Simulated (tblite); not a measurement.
## Molecular dynamics, with input and output: CH8NOSi (charge +1) (part 1 of 2)

The run: molecular dynamics of CH8NOSi, charge +1. Method and program: IPEA1-xTB, R-SCC (tblite 0.8.0).

The geometry comes from this level: GFN2-xTB.

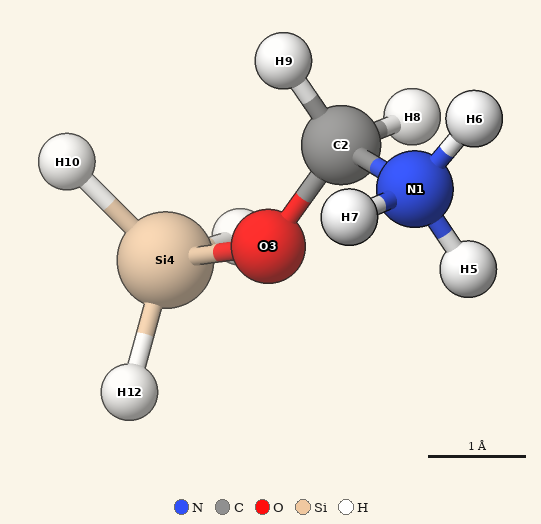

*The input geometry (ball-and-stick view, seen at a tilt; atoms are numbered from 1 in the order of the input).*

### Input file (calc.py)
```python
# IPEA1-xTB molecular dynamics with ASE
import json
import numpy as np
from ase import Atom, Atoms
from tblite.ase import TBLite
from ase.units import Debye
from ase import units
from ase.md.velocitydistribution import MaxwellBoltzmannDistribution, Stationary, ZeroRotation
from ase.md.verlet import VelocityVerlet

molecule = Atoms([
    Atom("N", (-1.441230, 0.865880, 0.809920)),
    Atom("C", (-0.484550, -0.270620, 0.497890)),
    Atom("O", (0.396680, 0.219190, -0.399830)),
    Atom("Si", (1.700310, -0.537040, -1.149320)),
    Atom("H", (-1.882380, 1.171000, -0.069860)),
    Atom("H", (-2.163450, 0.598220, 1.489610)),
    Atom("H", (-0.895340, 1.661600, 1.171760)),
    Atom("H", (-1.079190, -1.105560, 0.101210)),
    Atom("H", (-0.009420, -0.573540, 1.441670)),
    Atom("H", (2.600740, -0.969110, -0.085520)),
    Atom("H", (1.157790, -1.677120, -1.880890)),
    Atom("H", (2.100050, 0.617090, -1.926640)),
])
start = molecule.get_positions()

molecule.calc = TBLite(method="IPEA1-xTB", charge=1, verbosity=0)
MaxwellBoltzmannDistribution(molecule, temperature_K=300, rng=np.random.default_rng(351))
Stationary(molecule)
ZeroRotation(molecule)
dyn = VelocityVerlet(molecule, timestep=0.1 * units.fs, trajectory="md.traj", logfile="-", loginterval=30)
dyn.run(600)
print(f"Energy: {molecule.get_potential_energy():.6f} eV")
print(f"Dipole: {np.linalg.norm(molecule.get_dipole_moment()) / Debye:.4f} D")
for a, q in zip(molecule, molecule.get_charges()):
    print(f"{a.symbol}{a.index + 1} {q:+.4f}")
print("Final positions (angstrom):")
for a in molecule:
    print(f"{a.symbol:<2} {a.x:12.6f} {a.y:12.6f} {a.z:12.6f}")
json.dump(dict(energy=molecule.get_potential_energy(), forces=molecule.get_forces().tolist(), dipole=molecule.get_dipole_moment().tolist(), charges=molecule.get_charges().tolist(),
               symbols=molecule.get_chemical_symbols(), start=start.tolist(), final=molecule.positions.tolist()), open("results.json", "w"))
```

Launch command:
```bash
python calc.py
```

### Log
```
Time[ps]      Etot[eV]     Epot[eV]     Ekin[eV]    T[K]
0.0000        -463.7591    -464.1176       0.3586   231.2
0.0030        -463.7590    -463.9875       0.2285   147.3
0.0060        -463.7590    -463.9942       0.2352   151.6
0.0090        -463.7590    -464.1586       0.3996   257.6
0.0120        -463.7590    -464.1943       0.4353   280.6
0.0150        -463.7590    -464.1221       0.3631   234.1
0.0180        -463.7590    -464.1034       0.3444   222.0
0.0210        -463.7590    -464.1469       0.3879   250.0
0.0240        -463.7590    -464.2129       0.4539   292.6
0.0270        -463.7590    -464.1869       0.4280   275.9
0.0300        -463.7591    -464.2795       0.5204   335.5
0.0330        -463.7591    -464.2564       0.4973   320.6
0.0360        -463.7590    -464.1374       0.3784   244.0
0.0390        -463.7591    -464.2633       0.5042   325.1
0.0420        -463.7591    -464.2575       0.4984   321.3
0.0450        -463.7590    -464.1738       0.4148   267.4
0.0480        -463.7591    -464.2111       0.4520   291.4
0.0510        -463.7590    -464.2270       0.4680   301.7
0.0540        -463.7590    -464.2450       0.4860   313.3
0.0570        -463.7591    -464.2771       0.5181   334.0
0.0600        -463.7590    -464.2651       0.5061   326.3
Energy: -464.265147 eV
Dipole: 9.4907 D
N1 -0.1219
C2 +0.1280
O3 -0.2207
Si4 +0.2638
H5 +0.2660
H6 +0.2699
H7 +0.2713
H8 +0.1280
H9 +0.1229
H10 -0.0320
H11 -0.0312
H12 -0.0440
Final positions (angstrom):
N     -1.300497     1.059067     0.660852
C     -0.650389    -0.323152     0.650755
O      0.403322    -0.331694    -0.264497
Si     1.685382    -0.360888    -1.191537
H     -1.651732     1.298681    -0.265395
H     -2.115012     0.906190     1.249973
H     -0.669135     1.790546     0.976099
H     -1.443277    -1.062551     0.479904
H     -0.290223    -0.444684     1.623362
H      2.876652    -0.898663    -0.636433
H      1.460298    -1.089733    -2.392514
H      1.992223     0.999935    -1.515474
```

### Trajectory as extended XYZ (Å, eV, eV/Å), 21 frames, from step=0 to step=600
```
12
Properties=species:S:1:pos:R:3:forces:R:3 step=0 time_fs=0.0 energy=-464.11761 temperature=231.2
N    -1.4412    0.8659    0.8099    0.4997  -0.3256  -0.2599
C    -0.4845   -0.2706    0.4979   -1.5554   0.5812   1.0166
O     0.3967    0.2192   -0.3998    2.0192  -1.1032  -1.1879
Si    1.7003   -0.5370   -1.1493   -1.2527   0.9574   0.6294
H    -1.8824    1.1710   -0.0699    0.1722  -0.2203   0.4891
H    -2.1635    0.5982    1.4896    0.3402   0.0241  -0.2785
H    -0.8953    1.6616    1.1718   -0.3112  -0.4658  -0.1168
H    -1.0792   -1.1056    0.1012   -0.0541   0.3037   0.1473
H    -0.0094   -0.5735    1.4417   -0.2554   0.2062  -0.1062
H     2.6007   -0.9691   -0.0855   -0.1361   0.1149  -0.5302
H     1.1578   -1.6771   -1.8809    0.3937   0.3751   0.1308
H     2.1000    0.6171   -1.9266    0.1398  -0.4476   0.0662
12
Properties=species:S:1:pos:R:3:forces:R:3 step=30 time_fs=3.0 energy=-463.98749 temperature=147.3
N    -1.4328    0.8728    0.8052   -0.2782  -0.5075  -0.5764
C    -0.4848   -0.2896    0.5048   -2.0899   2.1023  -0.6429
O     0.3941    0.2112   -0.4079    1.3988  -1.3701  -1.1845
Si    1.7012   -0.5311   -1.1435   -1.7322   0.4614   0.0540
H    -1.8462    1.1873   -0.1005    0.3523  -0.4303   1.1099
H    -2.1716    0.6422    1.4851    0.2544  -0.2803  -0.5571
H    -0.9501    1.6740    1.2149    0.4050  -0.1799  -0.2319
H    -1.1078   -1.1229    0.1584    0.1207   0.2912  -0.0935
H     0.0351   -0.5320    1.3818    0.5214  -0.5510   2.0679
H     2.5703   -1.0016   -0.0966    0.1386   0.0461  -0.2707
H     1.1537   -1.6592   -1.9327    0.5461   0.6187   0.3914
H     2.0482    0.6255   -1.9187    0.3629  -0.2004  -0.0662
12
Properties=species:S:1:pos:R:3:forces:R:3 step=60 time_fs=6.0 energy=-463.99419 temperature=151.6
N    -1.4244    0.8761    0.7984    1.3925  -1.2695   1.2145
C    -0.4973   -0.2944    0.5107    0.7945   2.2164   2.0200
O     0.3988    0.1958   -0.4220    0.1709  -1.5178  -0.2212
Si    1.6968   -0.5235   -1.1375   -1.4257   0.6565  -0.1609
H    -1.7922    1.1776   -0.0670   -0.8079   0.5487  -1.6330
H    -2.1667    0.6605    1.4430   -0.7147  -0.7048   0.2938
H    -0.9726    1.6706    1.2399    0.7819   0.0773  -0.1468
H    -1.1285   -1.1191    0.2077    0.0157  -0.1485  -0.3129
H     0.0964   -0.5241    1.4493   -1.4119   0.1671  -0.9744
H     2.5527   -1.0308   -0.1293    0.4972  -0.0785   0.1890
H     1.1929   -1.5955   -1.9563    0.1860  -0.1316  -0.0644
H     2.0272    0.6179   -1.9165    0.5214   0.1847  -0.2037
12
Properties=species:S:1:pos:R:3:forces:R:3 step=90 time_fs=9.0 energy=-464.15863 temperature=257.6
N    -1.4100    0.8731    0.7965   -0.5553   0.0453  -0.3201
C    -0.5063   -0.2837    0.5285    0.6812   1.5451   0.7241
O     0.4046    0.1724   -0.4372   -0.8472  -1.2956   0.8992
Si    1.6884   -0.5139   -1.1319   -0.1832   0.8708  -0.1481
H    -1.7840    1.1965   -0.1185    0.2989  -0.2311   0.8935
H    -2.2029    0.6271    1.4104    0.4404  -0.1097  -0.4155
H    -0.9364    1.6665    1.2489    0.1305  -0.4639  -0.3697
H    -1.1440   -1.1210    0.2326    0.3031   0.1872  -0.2327
H     0.0574   -0.5087    1.4620   -0.7983   0.0719  -0.5701
H     2.5730   -1.0640   -0.1509    0.2592   0.1093   0.0254
H     1.2481   -1.5430   -1.9860   -0.1474  -0.7912  -0.5314
H     2.0491    0.6220   -1.9288    0.4182   0.0620   0.0454
12
Properties=species:S:1:pos:R:3:forces:R:3 step=120 time_fs=12.0 energy=-464.19430 temperature=280.6
N    -1.3980    0.8695    0.7934   -0.9882   0.2539  -0.9292
C    -0.5113   -0.2618    0.5496   -0.5445   0.6862  -2.5960
O     0.4059    0.1421   -0.4476   -1.4455  -0.7625   1.8030
Si    1.6793   -0.5019   -1.1270    0.9494  -0.1206  -1.0700
H    -1.7614    1.2042   -0.1202    0.3094  -0.1553   0.7512
H    -2.2121    0.5818    1.3525    0.4310   0.2305  -0.0021
H    -0.8846    1.6320    1.2321   -0.0849   0.0598   0.1069
H    -1.1366   -1.1091    0.2369    0.2155   0.2698  -0.1856
H    -0.0358   -0.4924    1.4489    1.1905  -0.4948   1.9590
H     2.6139   -1.0874   -0.1715   -0.2060   0.3626  -0.2956
H     1.2950   -1.5471   -2.0522    0.0281  -0.0927   0.0922
H     2.1058    0.6301   -1.9366    0.1452  -0.2367   0.3662
12
Properties=species:S:1:pos:R:3:forces:R:3 step=150 time_fs=15.0 energy=-464.12210 temperature=234.1
N    -1.3907    0.8674    0.7862    0.5459   0.4028   0.6087
C    -0.5174   -0.2360    0.5571    1.4410  -1.3384  -0.0710
O     0.3997    0.1076   -0.4484   -1.4661  -0.1347   2.1977
Si    1.6731   -0.4903   -1.1254    1.5089  -0.9935  -1.9547
H    -1.7217    1.2078   -0.0820   -0.6098   0.7640  -1.7176
H    -2.1940    0.5516    1.2997   -0.5737   0.0983   0.9115
H    -0.8405    1.6004    1.2232   -0.3294   0.3713   0.4184
H    -1.1140   -1.0794    0.2254   -0.2742  -0.2699  -0.1035
H    -0.0594   -0.5036    1.5458   -0.0502   0.3879  -1.1724
H     2.6406   -1.0821   -0.2135   -0.2310   0.2911  -0.1053
H     1.3430   -1.5604   -2.1114    0.0750   0.5384   0.6573
H     2.1756    0.6211   -1.9156   -0.0363  -0.1172   0.3310
12
Properties=species:S:1:pos:R:3:forces:R:3 step=180 time_fs=18.0 energy=-464.10339 temperature=222.0
N    -1.3826    0.8689    0.7803   -1.4319   1.9913  -0.7602
C    -0.5151   -0.2193    0.5619    0.9149  -2.7137   0.1948
O     0.3860    0.0724   -0.4379   -0.4552   0.3545   1.4896
Si    1.6712   -0.4814   -1.1296    1.2769  -0.8433  -1.8214
H    -1.7149    1.2552   -0.1363    0.3247  -0.4181   1.1155
H    -2.2047    0.5372    1.3082    0.5021   0.6424  -0.0175
H    -0.8266    1.5958    1.2450   -0.7188   0.0788   0.0974
H    -1.1106   -1.0667    0.2077   -0.2573  -0.1209   0.2982
H    -0.0749   -0.4895    1.5693   -0.0859   0.4181  -1.4554
H     2.6506   -1.0537   -0.2617    0.1424  -0.0315   0.4385
H     1.3953   -1.5338   -2.1202   -0.1587   0.2981   0.3874
H     2.2437    0.6047   -1.8682   -0.0531   0.3443   0.0332
12
Properties=species:S:1:pos:R:3:forces:R:3 step=210 time_fs=21.0 energy=-464.14687 temperature=250.0
N    -1.3818    0.8815    0.7711   -1.0303   1.6204   0.0280
C    -0.5075   -0.2209    0.5664   -1.6430  -2.0718  -1.9407
O     0.3700    0.0390   -0.4197    1.1367   0.5786  -0.1331
Si    1.6734   -0.4749   -1.1391    1.1490   0.1443  -0.6396
H    -1.6917    1.2792   -0.1267   -0.0041  -0.2164   0.4121
H    -2.1864    0.5704    1.3231    0.0375   0.3105  -0.1155
H    -0.8671    1.6025    1.2778   -0.2075   0.2647   0.0280
H    -1.1289   -1.0643    0.2142   -0.1485   0.0678   0.5208
H    -0.0861   -0.4479    1.4985    1.2044  -0.5137   1.8210
H     2.6697   -1.0260   -0.2756    0.1234  -0.1155   0.5400
H     1.4335   -1.4864   -2.1004   -0.4434  -0.5210  -0.4669
H     2.3064    0.6152   -1.8162   -0.1742   0.4521  -0.0541
12
Properties=species:S:1:pos:R:3:forces:R:3 step=240 time_fs=24.0 energy=-464.21294 temperature=292.6
N    -1.3864    0.9035    0.7632    0.6227   0.4073   1.8543
C    -0.5094   -0.2375    0.5615   -1.1397  -1.0952   1.4382
O     0.3600    0.0085   -0.4021    2.0584   0.4428  -1.4698
Si    1.6792   -0.4682   -1.1508    1.3582   0.4355   0.0477
H    -1.6738    1.2929   -0.0993   -0.6466   0.5893  -1.5819
H    -2.1698    0.6277    1.3324   -0.8620  -0.2952   0.1570
H    -0.9255    1.6296    1.3117    0.3346   0.1923  -0.1967
H    -1.1618   -1.0610    0.2623   -0.2242  -0.2979   0.3224
H    -0.0203   -0.4363    1.5309   -0.2727  -0.0565  -0.2416
H     2.6954   -1.0063   -0.2477   -0.3929   0.0566   0.0513
H     1.4364   -1.4764   -2.1139   -0.3590  -0.4181  -0.4502
H     2.3526    0.6606   -1.7672   -0.4768   0.0389   0.0694
12
Properties=species:S:1:pos:R:3:forces:R:3 step=270 time_fs=27.0 energy=-464.18695 temperature=275.9
N    -1.3895    0.9292    0.7640   -1.0171   0.6099   0.0039
C    -0.5198   -0.2618    0.5650   -0.4897   0.1090   2.9327
O     0.3605   -0.0196   -0.3918    1.5802   0.0320  -1.5983
Si    1.6891   -0.4604   -1.1625    1.0026  -0.1845  -0.1706
H    -1.6946    1.3354   -0.1578    0.4090  -0.7230   1.3617
H    -2.2079    0.6677    1.3429    0.3137  -0.0169  -0.7732
H    -0.9588    1.6708    1.3274    0.4336  -0.1718  -0.5232
H    -1.2104   -1.0786    0.3378    0.1167  -0.1191   0.0389
H     0.0293   -0.4337    1.5577   -1.2731   0.1419  -1.3524
H     2.6903   -0.9833   -0.2139   -0.5260   0.0371  -0.2621
H     1.4106   -1.4962   -2.1601    0.0116   0.4707   0.3410
H     2.3594    0.7108   -1.7138   -0.5615  -0.1854   0.0015
```

The tblite run behind this (12 atoms in its input) needed 14 s of wall time on one thread of Intel Xeon at 2.5 GHz (Skylake/Cascade Lake). The host was shared with other jobs, which can slow a run.
